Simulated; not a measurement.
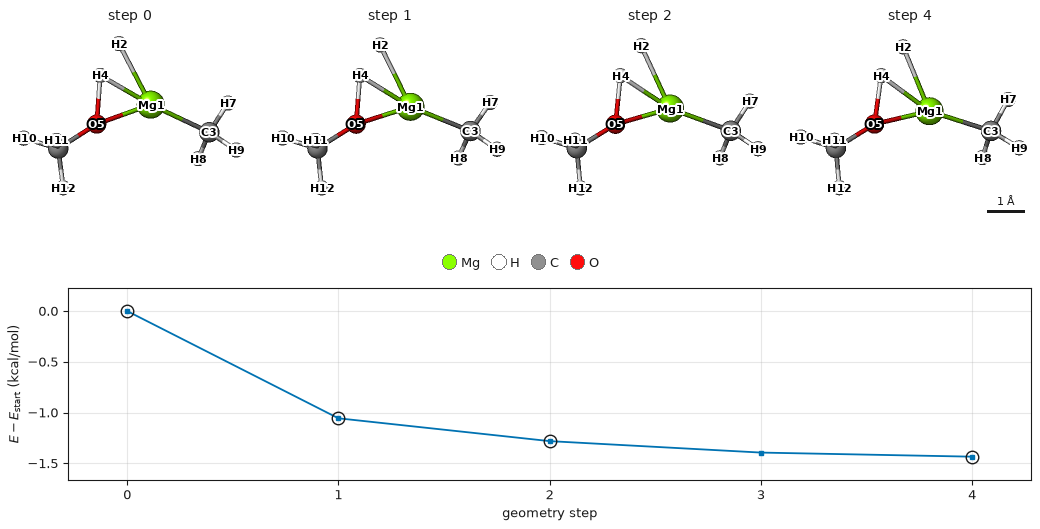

Frames of a constrained relaxation of C$_{2}$H$_{8}$MgO, marked on the history of the run. A ball-and-stick model, seen at a tilt.

The reaction that was planned forms Mg1–O5, H2–H4 and breaks Mg1–H2, H4–O5 (atoms numbered from 1 in input order).

The calculation used an electronic-structure code, RKS PBE0-D4/def2-SVP.

Input
```yaml
crystal:
  periodic: [false, false, false]
  atoms:
    - {symbol: Mg, position_ang: [-0.040300, -0.883600, 0.166900]}
    - {symbol: H, position_ang: [-1.010900, -1.402800, -1.516500]}
    - {symbol: C, position_ang: [0.742900, -1.599300, 1.968400]}
    - {symbol: H, position_ang: [-0.803100, -0.381100, -1.440100]}
    - {symbol: O, position_ang: [-0.271200, 0.647600, -0.757900]}
    - {symbol: C, position_ang: [-0.316100, 1.945900, -1.245800]}
    - {symbol: H, position_ang: [0.404200, -2.617400, 2.151000]}
    - {symbol: H, position_ang: [0.438300, -1.003500, 2.826800]}
    - {symbol: H, position_ang: [1.831200, -1.622000, 1.972600]}
    - {symbol: H, position_ang: [-1.354700, 2.288000, -1.348100]}
    - {symbol: H, position_ang: [0.176700, 2.011000, -2.225400]}
    - {symbol: H, position_ang: [0.203000, 2.617200, -0.551900]}
basis:
  gaussian: {orbitals: def2-SVP}
hamiltonian: {xc: pbe0, dispersion: d4}
relax: {f_tol: 0.04, max_steps: 150, escape_saddle: false, constraints: [{distance: [0, 4]}, {distance: [1, 3]}, {distance: [0, 1]}, {distance: [3, 4]}]}
```

Command:
```bash
dft run in.yaml --threads 4 --pin off --events-out ev --progress --plain --max-ram 9574MiB
```

Question: Describe the path.

Answer: The atom that moves furthest after the best rigid fit is Mg1 (0.19 Å). By element the largest moves are Mg 0.19 Å, H 0.17 Å, C 0.08 Å, O 0.07 Å. Near-neighbour distances that change, for instance: Mg1–H4 1.848 → 1.889 Å, C3–H7 1.088 → 1.104 Å, C6–H10 1.098 → 1.105 Å. Among the angles between lasting bonds that change: C3–Mg1–O5 141.3° → 153.7°, C3–Mg1–H4 175.4° → 163.7°, H2–Mg1–C3 144.4° → 132.9°. The energy falls by 1.43 kcal/mol in 4 geometry steps. Largest force component left free by the constraints: 0.54 eV/Å at the start, 0.014 eV/Å at the end. From step 0 to 1: H7 moves most (0.07 Å), energy −1.06 kcal/mol. From step 1 to 2: Mg and H atoms move most (0.05 Å), energy −0.22 kcal/mol. From step 2 to 4: Mg and H atoms move most (0.08 Å), energy −0.15 kcal/mol.

Timing: the PBE0-D4/def2-SVP run behind this (12 atoms in its input) took 6.5 s (wall time) on 4 threads of Arm Neoverse V2. The host was shared, so the time is rough. The program was a development build.
